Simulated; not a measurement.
## Run report: PrP, density-of-states calculation

- system: PrP (Fm-3m, 2 atoms in the cell)
- method: DFT PBE, scalar-relativistic, plane waves, PAW, no spin polarisation

It belongs to a series of runs on one base structure; here: no spin, no U: the state that is screened. Figures and captions count atoms from 1; the log counts them from 0 in places.

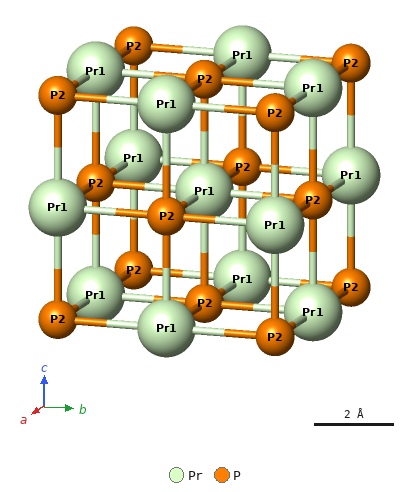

The structure (ball-and-stick view of the cell 4 times as large as that of the calculation, set on its symmetry axes, seen slightly off an axis; atoms are numbered from 1 in the order of the input). Near neighbours in the crystal (not all of them lie inside the picture): Pr has 6 P at 2.94 Å; P has 6 Pr at 2.94 Å.

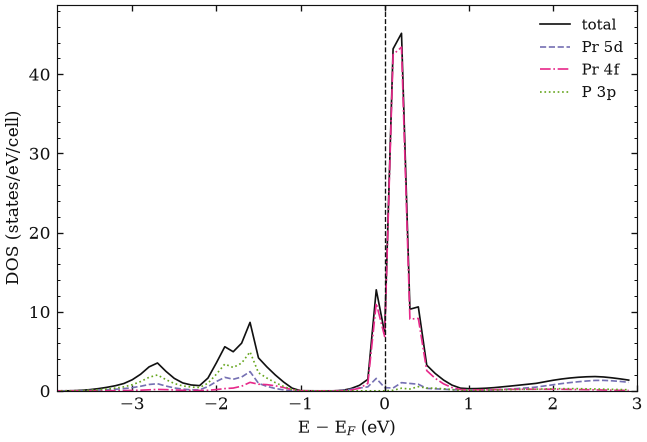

Density of states (projected on Löwdin-orthogonalised atomic shells), with energies from the Fermi level. There are states at the Fermi level: a metal at this level of theory.

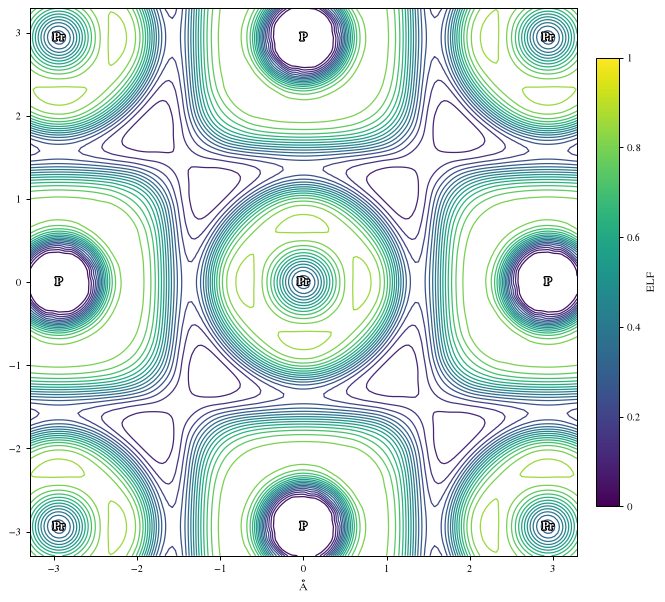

Electron localisation function on the (100) plane of the conventional cell. The section cuts through Pr and P sites. Pr–P (2.94 Å): the ELF peaks at about 0.85 in the valence shell of P, 0.9 Å from its nucleus, and drops to about 0.20 between the two atoms (no shared pair; the contact is polar). The strong features right at Pr lie inside the PAW spheres (semicore, d or f shells) and say nothing about bonding. In a PAW calculation such maps are meaningful between the atoms, not at the nuclei.

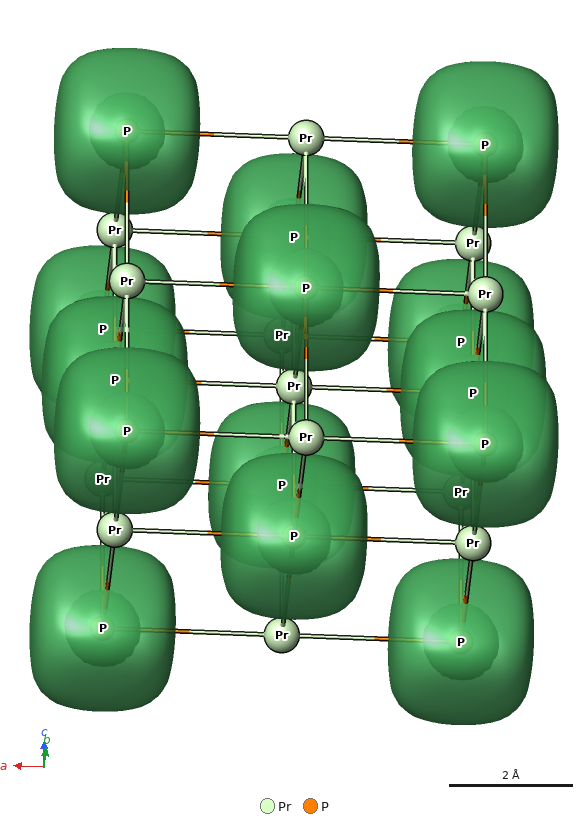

Isosurface of the electron localisation function at 0.65 (green), seen at an oblique angle. Core shells and regions of very low density are left out. Sticks mark near contacts. The outline is the cell set on symmetry axes. Along the contacts the grid gives the following. Pr–P (2.94 Å): the ELF peaks at about 0.85 in the valence shell of P, 0.9 Å from its nucleus, and drops to about 0.20 between the two atoms; a polar contact without a shared pair, in a metal.

The input and output of the run follow.

### The input
```yaml
crystal:
  lattice:
    - [0.0, 2.940000617, 2.940000617]
    - [2.940000617, 0.0, 2.940000617]
    - [2.940000617, 2.940000617, 0.0]
  atoms:
    - { symbol: Pr, position: [0.5, 0.5, 0.5] }
    - { symbol: P, position: [0.0, 0.0, 0.0] }
basis:
  ecutwfc: 420
  ecutrho_ratio: 4
kpoints:
  mp_grid: { grid: [4, 4, 4] }
hamiltonian:
  xc: pbe
scf:
  occupations: { method: gaussian, width: 0.05 }
  n_extra_bands: 19
output:
  forces: true
  stress: true
  eigenvalues: true
  populations: true
  hubbard: { sites: [{ species: Pr, l: f }] }
  dos: { projected: true, de: 0.02 }
  write_density: true
  write_potential: true
  elf: true
  volumetric_format: npy
```

Launched with:
```bash
dft run input.yaml --threads 4 --pin off --max-ram 6144MiB --backend cpu --events-out ev --progress --plain --runs-dir out
```

### Log
```
Pr: projections on atomic orbitals take those of the free atom [Kr 4d10] 4f3 5s2 5p6 5d0 6s2, of charge +0.00 (hamiltonian.pseudopotentials.projection_atoms); the dataset's partial waves leave at most 1.4e-3 of an orbital's norm unspanned inside its sphere
scf.n_extra_bands = 19 over 9 filled bands (N_el = 18.0): the run solves 28 bands
Engine: dft, x86_64-unknown-linux-gnu
Pseudopotentials: kind: paw
Pseudopotential: Pr, paw, valence charge 13, recommended cutoff 420 eV (normal), Pr.paw
Pseudopotential: P, paw, valence charge 5, recommended cutoff 420 eV (normal), P.paw
Functional definition: PBE
  parameter kappa = 0.804
  parameter beta = 0.06672455060314922
  exchange = pbe_x(kappa = kappa, mu = beta*pi^2/3)
  correlation = pbe_c(beta = beta)
Crystal: 2 atoms, lattice volume = 50.824 Å³
Basis set: ecut = 420 eV, 965 PW (Γ), exchange–correlation on 60×60×60 points (8 copies of the dense FFT grid, shifted against one another)
Bands: 28, of which v1, the nominal top of the filled ones, is band 9 counted from 1 (8 counted from 0)
Symmetry: 48 space group operations
Space group: Fm-3m (ITA 225), of the structure as read, at distance tolerance 3.7e-5 Å
k-points: 8 of 64
Non-local potential: Pr, projectors of the file, l = 0: 3, l = 1: 2, l = 2: 2, l = 3: 3
Non-local potential: P, projectors of the file, l = 0: 2, l = 1: 2, l = 2: 2
PAW form: soft (Blöchl's): semilocal exchange-correlation on the pseudo side does not see the compensation charge
PAW one-centre angular grid: Pr, 590 points (default); XC on 64 Gauss nodes
PAW one-centre angular grid: P, 110 points (default); XC on 64 Gauss nodes
Initial density: superposition of atomic densities (neutral atoms: chi_scale 0, normalization atom), corrected by the library's trained network
Initial wavefunctions: pseudopotential atomic-orbital guess
Functional: x = pbe(κ = 0.804, μ = 0.2195149727645171), c = pbe(β = 0.06672455060314922)
SCF iter   1: F=—  HF=-7692.558105 eV  |F-HF|=—  |Δ(HF+E_count)|=         —  Δρ=1.33e-2  dr2=7.99e-2  ethr=1.77e-3  ⟨swp⟩=6.0  Hψ=1167  notcnv=0  defer=11
preconditioner: auto → Kerker (q_TF=auto, 2.295 Å⁻¹)  [metal: Δε(μ)=0.035 eV  Ē_g=14.717 eV  σ=0.050 eV  W_gap=0.36  n_scr=14 (ndim 8)  ℏωp=20.8 eV  f_vac=0.000  D(μ)=18.40/eV (n_scr^D=458)]
SCF iter   2: F=—  HF=-7692.555637 eV  |F-HF|=—  |Δ(HF+E_count)|=   2.47e-3  Δρ=7.96e-3  dr2=2.72e-2  ethr=4.44e-4  ⟨swp⟩=2.1  Hψ=340  notcnv=0  defer=38
SCF iter   3: F=—  HF=-7692.563186 eV  |F-HF|=—  |Δ(HF+E_count)|=   7.55e-3  Δρ=3.55e-3  dr2=2.95e-3  ethr=1.51e-4  ⟨swp⟩=2.0  Hψ=230  notcnv=0  defer=47
SCF iter   4: F=—  HF=-7692.563741 eV  |F-HF|=—  |Δ(HF+E_count)|=   5.55e-4  Δρ=1.51e-3  dr2=4.83e-4  ethr=1.64e-5  ⟨swp⟩=2.0  Hψ=207  notcnv=0  defer=47
SCF iter   5: F=—  HF=-7692.564087 eV  |F-HF|=—  |Δ(HF+E_count)|=   3.45e-4  Δρ=2.88e-4  dr2=1.69e-5  ethr=2.68e-6  ⟨swp⟩=2.1  Hψ=227  notcnv=0  defer=47
SCF iter   6: F=—  HF=-7692.564106 eV  |F-HF|=—  |Δ(HF+E_count)|=   1.94e-5  Δρ=3.89e-5  dr2=6.99e-7  ethr=9.41e-8  ⟨swp⟩=2.6  Hψ=240  notcnv=0  defer=47
SCF iter   7: F=—  HF=-7692.564106 eV  |F-HF|=—  |Δ(HF+E_count)|=   3.45e-7  Δρ=2.63e-5  dr2=3.25e-7  ethr=5.56e-10  ⟨swp⟩=14.2  Hψ=1525  notcnv=0
SCF iter   8: F=-7692.564106 eV  HF=-7692.564107 eV  |F-HF|=1.11e-8  |Δ(HF+E_count)|=   1.23e-7  Δρ=7.01e-6  dr2=1.84e-8  ethr=5.56e-10  ⟨swp⟩=6.4  Hψ=853  notcnv=0
SCF 1 converged in 8 iterations: F = -7692.564106 eV  dr2 = 1.84e-8
  greatest PAW one-centre occupation: 0.976 electrons in one spin orbital (limit 2), on the Pr atom at site 0 (counted from 0), in its partial waves of l = 0
SCF converged after 8 iterations
Free energy (F): -7692.564106 eV
Harris-Foulkes:  -7692.564107 eV  (|F-HF|=1.11e-8)
Internal energy: -7692.548961 eV  (E = F + TS)
E sigma→0 (E₀):  -7692.556534 eV
Entropy (-TS):   -0.015145 eV (-7.573 meV/atom)
Fermi energy:    10.367121 eV
--- Per-component energies (eV) ---
  E_band       = -21.401108
  E_kinetic    = 417.463230
  E_local      = -664.008107  (includes V_loc(G=0)·N_el)
  E_nonlocal   = 86.569313
  E_hartree    = 225.244891
  E_xc         = -287.834343
  E_vxc        = -309.529727  (∫ρ·V_xc dr)
  E_paw        = -6207.408949  (= ΣΔE_a)
  E_vpaw       = -2.382629  (= ΣTr[D̂ρ^β])
  E_aug_tail   = 0.000003  (compensation charges beyond the density's cutoff)
  E_ewald      = -1262.574998
  E_smearing   = -0.015145  (= −TS)
  E_closure    = 0.000000  (closes the sum)
  Σ components = -7692.564106   (vs F -7692.564106, Δ=0.00e0)
--- Forces (eV/Å), atoms counted from 1 ---
  atom   1  Pr     0.00000000    -0.00000000     0.00000000
  atom   2  P     -0.00000000    -0.00000000    -0.00000000
  max |Σ_I F_I| component: 2.71e-29 eV/Å
--- Stress (GPa, compression-positive) ---
       -5.397733       0.000000       0.000000
        0.000000      -5.397733       0.000000
       -0.000000       0.000000      -5.397733
  P = ⅓ Tr σ = -5.3977 GPa (-53.977 kbar)
--- Band table (eV; the first three rows and the last of 8) ---
  k-point 0: bands = ["-25.3210", "-7.1404", "-7.1404", "-7.1404", "0.3943", "9.3730", "9.3730", "9.3730", "10.3063", "10.6571", "10.6571", "10.6571", "11.7133", "11.7133", "11.7133", "11.8484", "11.8484", "11.8484", "12.5055", "12.5055", "14.4479", "18.6243", "24.3152", "24.3152", "24.3152", "27.7379", "27.7379", "27.7379"]
  k-point 1: bands = ["-25.3024", "-7.4407", "-7.1632", "-7.1632", "1.1165", "7.9378", "8.7118", "8.7118", "10.2790", "10.5199", "10.5199", "10.6351", "10.6566", "10.6566", "10.6607", "12.8902", "12.8902", "12.9055", "15.4940", "15.4940", "16.6157", "20.1667", "21.6281", "21.6281", "22.0713", "25.2366", "25.2366", "28.5957"]
  k-point 2: bands = ["-25.2838", "-7.7114", "-7.1858", "-7.1858", "1.9493", "6.5737", "8.1345", "8.1345", "10.3205", "10.4249", "10.4249", "10.5101", "10.5101", "10.5415", "10.6643", "14.5784", "14.5784", "14.8814", "14.9721", "18.3299", "18.3299", "18.8680", "18.8680", "21.9270", "22.3018", "22.3018", "25.3215", "26.1211"]
  k-point 7: bands = ["-25.2720", "-7.4418", "-7.4418", "-7.3479", "1.3007", "8.0420", "8.6686", "8.6686", "10.3689", "10.3689", "10.4930", "10.5052", "10.5052", "10.5150", "10.7395", "13.3507", "13.3507", "15.0165", "15.5858", "15.6008", "20.3581", "20.5077", "20.5077", "20.6279", "22.2121", "23.6930", "23.6930", "27.3461"]
--- Löwdin populations: 2 sites ---
  site symbol       q [e]
     0     Pr     13.0177
     1      P      4.9441
  spilling = 0.002122 (of n_electrons = 18.000000)
--- Occupation matrices: 1 shell (Löwdin-built; ε = 2.00e-2, provisional) ---
  Pr0 f_4F: site group Oh (m-3m)
  Pr0 f_4F -      Tr n = 1.1710  λ = 0.061 0.061 0.061 0.219 0.219 0.219 0.329  [3× z(x2-y2) 0.33 (T2u 1.00) T2u(1.00) | 3× z3 0.33 (T1u 1.00) T1u(1.00) | xyz 1.00 (A2u 1.00) A2u(1.00)]
  Tr n, λ and their labels are of the run-group-symmetrised matrices; stabiliser: 96 of 96 elements of G0×{1,Θ} (closed), max defect 1.1e-15 at τ = 4.2e-3
```

### File populations.tsv
```
# site	symbol	l	j	q
# orbitals = lowdin
# n_electrons = 18.000000
# spilling = 0.002122
# projection_atom_Pr: [Kr 4d10] 4f3 5s2 5p6 5d0 6s2
0	Pr	0_5S	-	1.949712
0	Pr	0_6S	-	0.392335
0	Pr	1_5P	-	5.972784
0	Pr	2_5D	-	2.360893
0	Pr	3_4F	-	2.341973
1	P	0_3S	-	1.380456
1	P	1_3P	-	3.563650
```

### Summary

```csv
quantity,value
outcome,converged
space group (tolerance 0.01 Å),Fm-3m (225)
electrons treated,18
free energy,−7692.5641 eV
Fermi energy,10.367 eV
gap on the k-point mesh,none (metallic)
pressure,−5.40 GPa
largest force (length of the vector),under 0.001 eV/Å
hardware,"4 threads of Intel Xeon (Emerald Rapids), 16 GiB of memory available, shared host"
peak memory,0.39 GiB
```

### Remarks

The f shell of Pr is treated without spin polarisation, U or localised f states, so volume, moduli and energies can differ much from those of the real material. The cell is under a tension of 5.4 GPa at this level, so it is not at its equilibrium volume.

The PBE single point behind this (2 atoms in its input) took 0.42 s of wall time on 4 threads of Intel Xeon Platinum 8559C (Emerald Rapids). The machine was shared, so the time is rough. The program was a development build.
